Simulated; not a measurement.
## 2H-TiBr2 monolayer: gap against applied field, fitted and tested on a withheld row

System: 2H-TiBr2 monolayer, 2 Br and 1 Ti in the cell. Cell as run: a = 3.435, b = 3.435, c = 21.378 Å, angles 90.0, 90.0, 120.0°, 3 atoms. From the study “2H-TiBr2 monolayer in a perpendicular field”.

Method: plane-wave DFT, PBE-D4, built-in PAW (set soft_1); response to a field along the normal, atoms held; PAW set soft_1. The program's warnings: vacuum below Fermi and xc potential rough in thin density. Semilocal functionals give gaps that are too small, and excitons are not included. The field series itself is without spin-orbit coupling.

The smaller of the gaps on the path and on the k-mesh, counted as 0 under 0.03 eV.

Computed values, one withheld:

```csv
applied field (V/Å),gap (eV)
-0.25,0.7979
-0.03,0.7996
0,0.7996
0.03,0.7996
0.15,?
0.25,0.7979
```

Q: Choose a law, fit it, and give the withheld gap (applied field = 0.15 V/Å).

**Law.** A field shifts band edges to first order where they sit on different layers and to second order through mixing, so the gap is fitted as a parabola in the field. In symbols, E_g = c0 + c1 F + c2 F², with gap in eV.

**Fit.** Least squares on 5 rows gives c0 = 0.799616, c1 = 0 and c2 = -0.02746.

```csv
applied field (V/Å),computed,fit,computed − fit
-0.25,0.7979,0.79790,0.00000
-0.03,0.7996,0.79959,0.00001
0,0.7996,0.79962,-0.00002
0.03,0.7996,0.79959,0.00001
0.25,0.7979,0.79790,0.00000
```

The linear term is 0 eV per V/Å and the quadratic one -0.0275 eV per (V/Å)².

**Prediction.** At applied field = 0.15 V/Å the law predicts 0.79900 eV. The computed value is 0.7990 eV, within one unit of its last digit of the prediction. The row lies between fitted rows, so this is an interpolation. The miss is of the size of the rounding of the printed values.

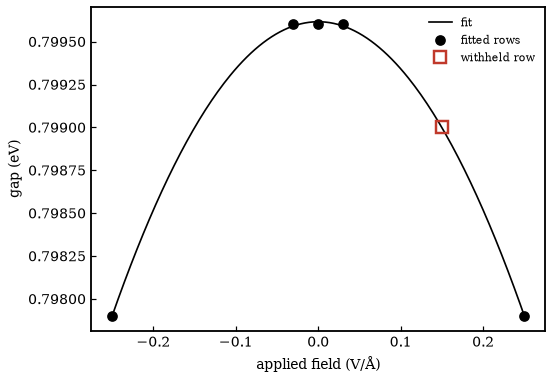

The rows, the fitted law and the withheld row.

Wall times in the study that this comes from, which may hold more runs than are used here (PBE-D4, TiBr2, 3 atoms, k-mesh 18×18×1, cutoff 420 eV), all on 4 threads of Arm Neoverse N1, shared host:

| run | runs | wall time |
| --- | --- | --- |
| SCF, bands and DOS | 2 | 17 s each |
| SCF and bands | 4 | 9.8 to 10 s each |

[Logs are printed without paths, hosts, clocks, repeated set-up lines and the standing remarks that a program may print on its own settings, such as how far it seeks lower states.]

[Hosts, paths, dates, database ids (printed as entryN), source tags and the programs' standing remarks are cut or masked in the printed files.]

[Maps of the electrostatic potential energy from the program leave out the sawtooth potential of an applied field or a dipole correction, so their vacuum need not be flat; planar profiles and work functions include it.]
